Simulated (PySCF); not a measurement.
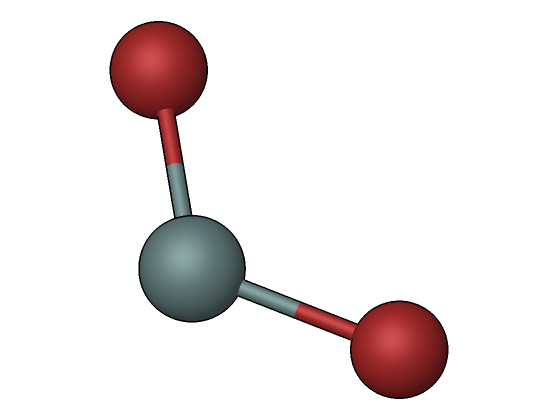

Colours: tin teal, bromine red.

Charge +1, doublet. The geometry was computed by an optimisation with PBE0/def2-TZVP with core potentials.

Describe the molecule.

It has 3 atoms: 1 tin and 2 bromine (SnBr2(+)). The point group is C2v. It is an open-shell species. Coordination: 1 Sn bent.

More results for the same structure follow; atom numbers are the same in all pictures, views and colours differ.

Shape

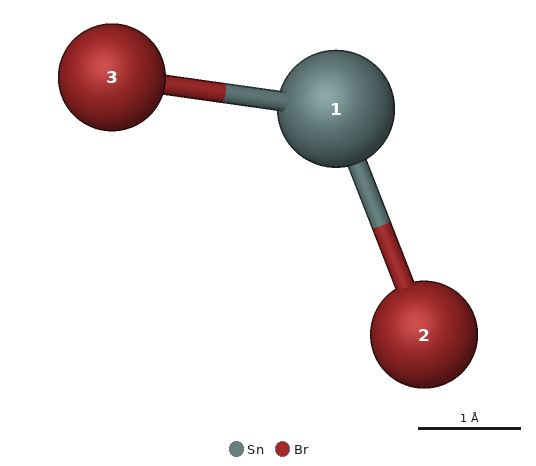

Atoms carry their numbers in the input.

List the bonds and their lengths.

```
   bond  length (Å)
Sn1–Br2       2.428
Sn1–Br3       2.428
```

Electronic properties

Level of theory: UKS-based PBE0, Sn def2-TZVP with ECP28, Br def2-TZVP; scalar-relativistic core potentials; density fitting (PySCF 2.14.0).

What does the calculation give?

- HOMO energy (Kohn–Sham orbital): −13.49 eV
- ⟨S²⟩ of the determinant: 0.758
- mean static polarisability: 76.0 bohr³
- ideal-gas entropy at 298 K (rigid rotor, harmonic): 333.7 J/(mol K)
- harmonic zero-point energy: 3.5 kJ/mol

Vibrations

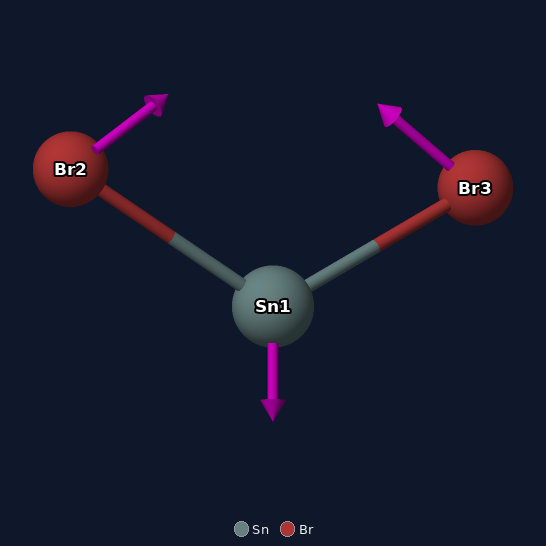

The arrows show one normal mode. Harmonic vibrations computed with UKS-based PBE0, Sn def2-TZVP with ECP28, Br def2-TZVP; scalar-relativistic core potentials; density fitting (PySCF 2.14.0) at a stationary point of the same level.

**What kind of motion is it?**

Mostly Br–Sn–Br bending.

**At what wavenumber does it lie?**

65 cm⁻¹, symmetry a1 in C2v, infrared intensity 1.3 km/mol; it is mode 1 of 3 counted from the lowest.

Charges

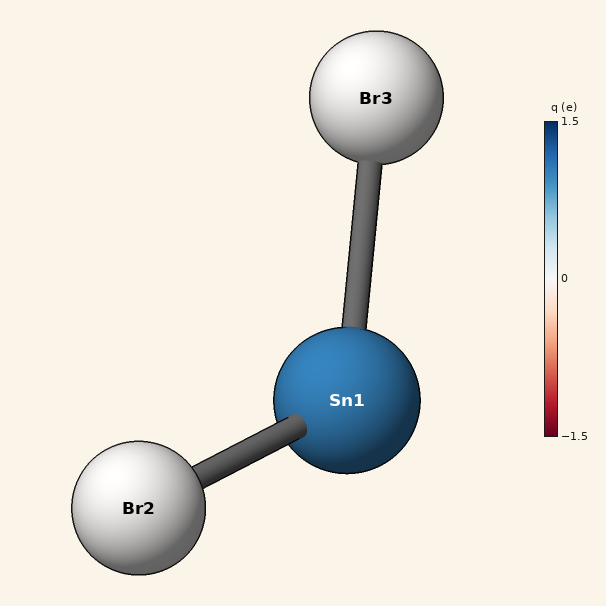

Atoms are coloured by their Mulliken charges. Level of theory: UKS-based PBE0, Sn def2-TZVP with ECP28, Br def2-TZVP; scalar-relativistic core potentials; density fitting (PySCF 2.14.0).

Give the Mulliken charges atom by atom.

| atom | value (e) |
| --- | --- |
| Sn1 | 1.02 |
| Br2 | −0.01 |
| Br3 | −0.01 |

Mulliken values depend strongly on the basis set and can even reverse the polarity of a bond.

The PySCF run behind this (3 atoms in its input) needed 2.1 min of wall time on 4 threads of Arm Neoverse V1. The host was shared, so the time is rough.
